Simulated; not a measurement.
## 2H-MoSSe bilayer, AA: dipole of the cell against applied field, fitted and tested on a withheld row

System: 2H-MoSSe bilayer, AA, 2 Se, 2 Mo and 2 S in the cell. Cell as run: a = 3.215, b = 3.215, c = 28.066 Å, angles 90.0, 90.0, 120.0°, 6 atoms. From the study “2H-MoSSe bilayer (AA) in a perpendicular field”.

Method: plane-wave DFT, PBE-D3(BJ), built-in PAW; response to a field along the normal, atoms held. The program's warnings: xc potential rough in thin density. Semilocal functionals give gaps that are too small, and excitons are not included. The field series itself is without spin-orbit coupling.

The table, with one value held back:

```
applied field (V/Å)  dipole of the cell (e·Å)
              -0.25                   -0.2057
              -0.03                   -0.0877
                  0                   -0.0716
               0.03                   -0.0554
               0.15                         ?
               0.25                    0.0632
```

Choose a law, fit it, and give the withheld dipole of the cell (applied field = 0.15 V/Å).

**Law.** In a weak field the induced dipole is proportional to the field, so the points should lie on a straight line whose intercept is the permanent dipole. In symbols, p = c0 + c1 F, with dipole of the cell in e·Å.

**Fit.** Least squares on 5 rows: the means are 0 for F and -0.07144 for the value; the sums about the means are Sxx = 0.1268 and Sxy = 0.068194. So c1 = Sxy/Sxx = 0.537808 and c0 = -0.07144 − c1 × 0 = -0.07144.

```
applied field (V/Å)  computed       fit  computed − fit
              -0.25   -0.2057  -0.20589         0.00019
              -0.03   -0.0877  -0.08757        -0.00013
                  0   -0.0716  -0.07144        -0.00016
               0.03   -0.0554  -0.05531        -0.00009
               0.25    0.0632   0.06301         0.00019
```

The slope, 0.538 e Å²/V, is the response of the cell; times 14.40 eV Å it is a polarisability volume α of 7.74 Å³. Over the cell's area of 8.949 Å², 4πα/A = 10.9 Å, which in a slab model is d (1 − 1/ε).

**Prediction.** At applied field = 0.15 V/Å the law predicts 0.00923 e·Å. The computed value is 0.0092 e·Å, within one unit of its last digit of the prediction. The row lies between fitted rows, so this is an interpolation. The miss is of the size of the rounding of the printed values.

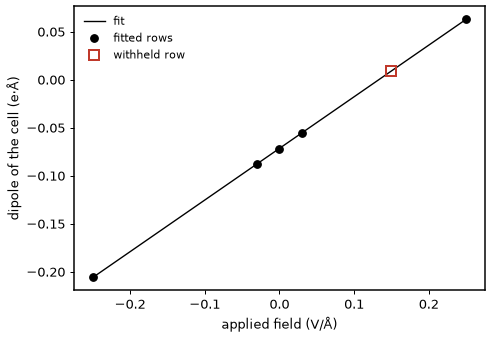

The rows, the fitted law and the withheld row.

Measured cost of this study's runs, whether or not they are used above (PBE-D3(BJ), MoSeS, 6 atoms, k-mesh 18×18×1, cutoff 420 eV), all on 4 threads of Intel Xeon Platinum 8488C (Sapphire Rapids), shared host:

| run | runs | wall time |
| --- | --- | --- |
| SCF, bands and DOS | 2 | 26 to 36 s each |
| SCF and bands | 4 | 23 to 27 s each |

[Logs are printed without paths, hosts, clocks, repeated set-up lines and the standing remarks that a program may print on its own settings, such as how far it seeks lower states.]

[Hosts, paths, dates, database ids (printed as entryN), source tags and the programs' standing remarks are cut or masked in the printed files.]

[Maps of the electrostatic potential energy from the program leave out the sawtooth potential of an applied field or a dipole correction, so their vacuum need not be flat; planar profiles and work functions include it.]
